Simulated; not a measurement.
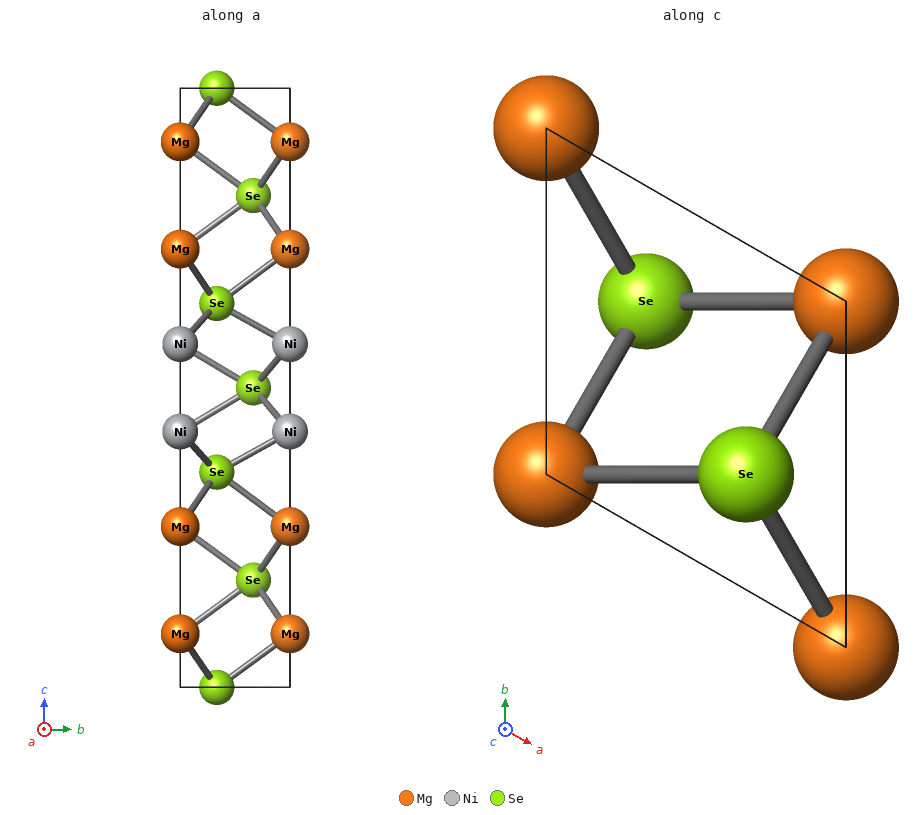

The crystal in a ball-and-stick representation, seen along the a axis and along the c axis. Atoms at the boundary of the conventional unit cell (the box) are drawn once for each face, edge or corner they touch.

Mg₂NiSe₃, space group P-6m2 (No. 187), a = 3.83 Å, b = 3.83 Å, c = 18.11 Å, α = 90.00°, β = 90.00°, γ = 120.00°.

Method used: DFT PBE, scalar-relativistic, plane waves, PAW. It ran with plane waves up to 420 eV, 12×12×2 k-points, Gaussian smearing of 0.01 eV, collinear spins. The state is antiferromagnetic, in a cell of 12 atoms.

**Does it come out as a metal, or with a gap?**

A semiconductor at this level, with a gap of 0.22 eV, indirect; the smallest direct gap is 0.43 eV.

It derives from a structure type filled with these elements by a generator (whether the compound takes this form wasn't checked). Earlier steps of the study, as a rule a relaxation of our own, may have changed the cell and positions, so they can lie some per cent off the listed ones. It was run through an electronic-structure code as a DFT input.

Run time: the run behind this (12 atoms in its input, 3 SCF iterations) needed 2.7 min (wall time) on 4 threads of Intel Xeon Platinum 8259CL (Skylake/Cascade Lake), with a peak memory of 1.6 GiB. The host was shared, and the program was a development build.
